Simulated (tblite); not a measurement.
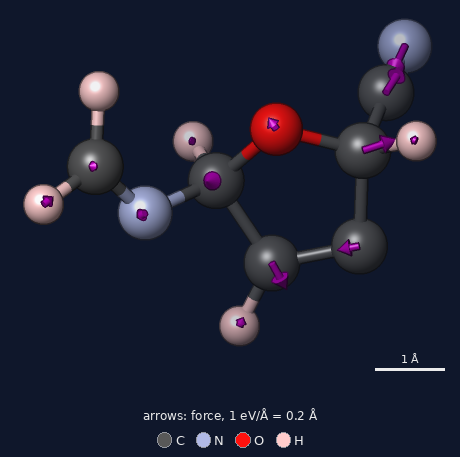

Starting geometry of C6H5N2O (multiplicity 2) with the computed forces as purple arrows. A ball-and-stick model, seen at a tilt.

All numbers below come from GFN2-xTB geometry optimisation, gas phase in tblite. 

### What follows when this structure is relaxed?

It isn't relaxed: the largest force vector, on an N atom, is 3.70 eV/Å. The final displacements have little in common with the starting forces (cosine between the two patterns 0.09). The largest move after the best rigid fit is that of an H atom, 1.09 Å. Largest moves by element: H 1.09 Å, O 0.75 Å, N 0.70 Å, C 0.34 Å. Some distances before and after: C–O 1.371 → 1.431 Å, C–C 1.494 → 1.540 Å, C–H 1.117 → 1.079 Å, C–N 1.174 → 1.142 Å. Among the angles between lasting bonds that change: N–C–O 106.0° → 115.6°, C–C–C 105.6° → 113.9°, N–C–H 115.3° → 107.4°. Groups turn about C–N by about 60°. After 75 geometry steps the energy has fallen by 57.2 kJ/mol.

The GFN2-xTB geometry optimisation behind this (14 atoms in its input) took 0.47 s of wall time on one thread of Arm Neoverse V1, with a peak memory of 0.18 GiB. The host was shared with other jobs.
